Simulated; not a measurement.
# Single-point calculation, with input and output: WSi2

System: WSi2 (Fm-3m, 3 atoms in the cell).
Method: DFT, PBE, plane waves, PAW.

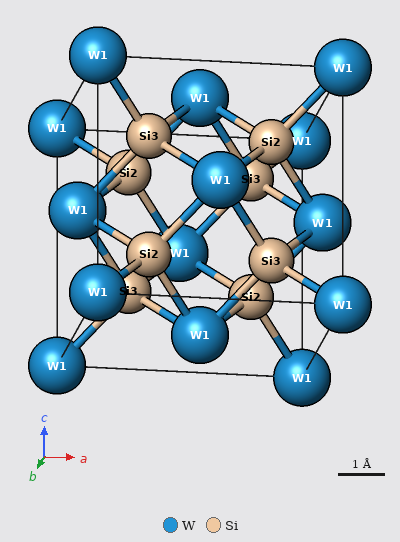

The structure as given in the input (ball-and-stick view of the cell 4 times as large as that of the calculation, set on its symmetry axes, seen at an oblique angle; atoms are numbered from 1 in the order of the input). Near neighbours in the crystal (not all of them lie inside the picture): W has 8 Si at 2.37 Å; Si has 4 W at 2.37 Å.

## Input
```yaml
crystal:
  lattice:
    - [0.0, 2.7378232104, 2.7378232104]
    - [2.7378232104, 0.0, 2.7378232104]
    - [2.7378232104, 2.7378232104, 0.0]
  atoms:
    - { symbol: W, position: [0.0, 0.0, 0.0] }
    - { symbol: Si, position: [0.25, 0.25, 0.25] }
    - { symbol: Si, position: [0.75, 0.75, 0.75] }
kpoints:
  mp_grid: { grid: [9, 9, 9] }
scf:
  occupations: { method: fermi_dirac, width: 0.3 }
  n_extra_bands: 0
  max_iter: 100
hamiltonian:
  xc: pbe
  pseudopotentials: { kind: paw }
output:
  forces: true
  stress: true
  eigenvalues: true
  populations: true
```

Run as:
```bash
dft run input.yaml --threads 1 --pin off --max-ram 3072MiB --backend cpu --events-out ev --progress --plain --runs-dir out
```

## What the program printed
```
Error: inconsistent input (scf.n_extra_bands, scf.occupations.method): n_bands = 11 leaves no empty band above the 11 bands per channel that the deck's 22 electrons occupy, and the occupations search for the Fermi level (a smearing at a finite width, or tetrahedra): a level found among occupied bands alone can fill a metal as an insulator; raise scf.n_extra_bands until at least 12 bands are solved (omitted, it auto-derives to 16) (see scf.n_extra_bands in the input reference)
```

## What the run reported

| quantity | value |
| --- | --- |
| outcome | refused by the program |
| space group (tolerance 0.01 Å) | Fm-3m (225) |
| hardware | 1 thread of Arm Neoverse V1, 24 GiB of memory available, shared host |

## What went wrong

The input was spoiled on purpose: too few bands (`scf.n_extra_bands` and `scf.occupations`). Smearing needs empty bands above the Fermi level. The program refused the input: “inconsistent input (scf.n_extra_bands, scf.occupations.method): n_bands = 11 leaves no empty band above the 11 bands per channel that the deck's 22 electrons occupy, and the occupations search for the Fermi level (a smearing at a finite width, or tetrahedra): a level found among occupied bands alone can fill a metal as an insulator …”

The run behind this (3 atoms in its input) lasted 0.06 s of wall time on one thread of Arm Neoverse V1. The machine was shared, so the time is rough. The program was a development build.
